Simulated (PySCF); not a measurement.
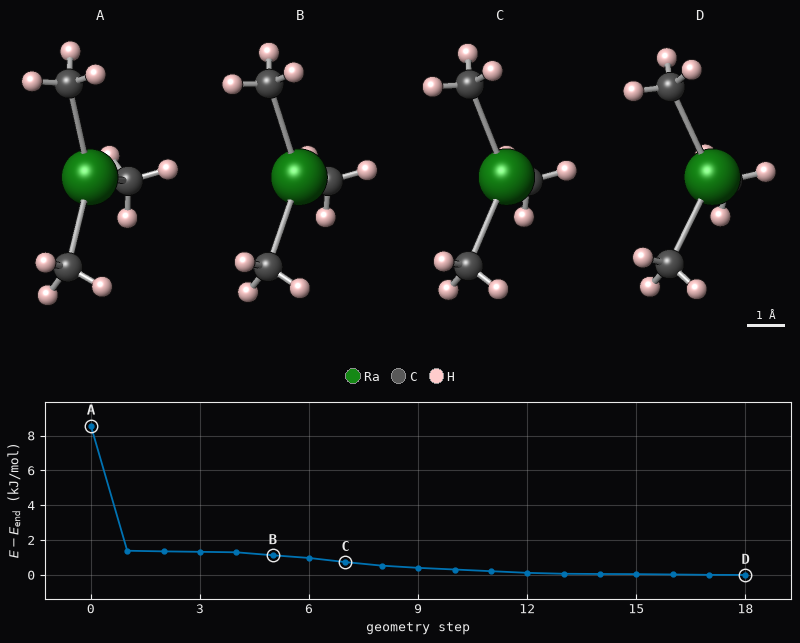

Frames of a relaxation of C$_{3}$H$_{9}$Ra (charge −1), marked on the history of the run. Style: ball-and-stick. Shown from a free direction.

The start is a saddle point found before, displaced along its imaginary mode.

Method: RKS PBE0, Ra CRENBL with ECP78, C def2-SVP, H def2-SVP; non-relativistic Hamiltonian with scalar-relativistic core potentials; density fitting (PySCF). (symmetry kept (C3))

Q: What happens along the run?

A: After 18 geometry steps the energy has fallen by 8.57 kJ/mol. The largest force component goes from 0.63 to 0.013 eV/Å. The forces were under the threshold at step 2 (counted from 0), but the run went on from there. The largest move after the best rigid fit is that of the Ra atom, 0.68 Å. By element the largest moves are Ra 0.68 Å, H 0.29 Å, C 0.11 Å. Near-neighbour distances that change, for instance: C–H 1.139 → 1.116 Å, C–Ra 2.934 → 2.912 Å. Among the angles between lasting bonds that change: C–Ra–C 120.0° → 114.6°. From step 0 to 5: the Ra atom moves most (0.28 Å), energy −7.44 kJ/mol. From step 5 to 7: the Ra atom moves most (0.22 Å), energy −0.39 kJ/mol. From step 7 to 18: the Ra atom moves most (0.17 Å), energy −0.74 kJ/mol.

```
step  E − E(0), kJ/mol  largest force component, eV/Å
   0              0.00                         0.6337
   1             -7.18                         0.0349
   2             -7.22                         0.0183
   3             -7.25                         0.0115
   4             -7.27                         0.0287
   5             -7.44                         0.1281
   6             -7.60                         0.1281
   7             -7.84                         0.0900
   8             -8.04                         0.0787
   9             -8.17                         0.0248
  10             -8.26                         0.0432
  11             -8.36                         0.0751
  12             -8.45                         0.0681
  13             -8.51                         0.0286
  14             -8.52                         0.0126
  15             -8.53                         0.0142
  16             -8.55                         0.0230
  17             -8.57                         0.0265
  18             -8.57                         0.0127
```

Limits of the set-up: the basis has no diffuse functions, which an anion needs.

Cost: the PySCF run behind this (13 atoms in its input) took 1.7 min on 2 threads of Arm Neoverse V1. The host was shared, so the time is rough.
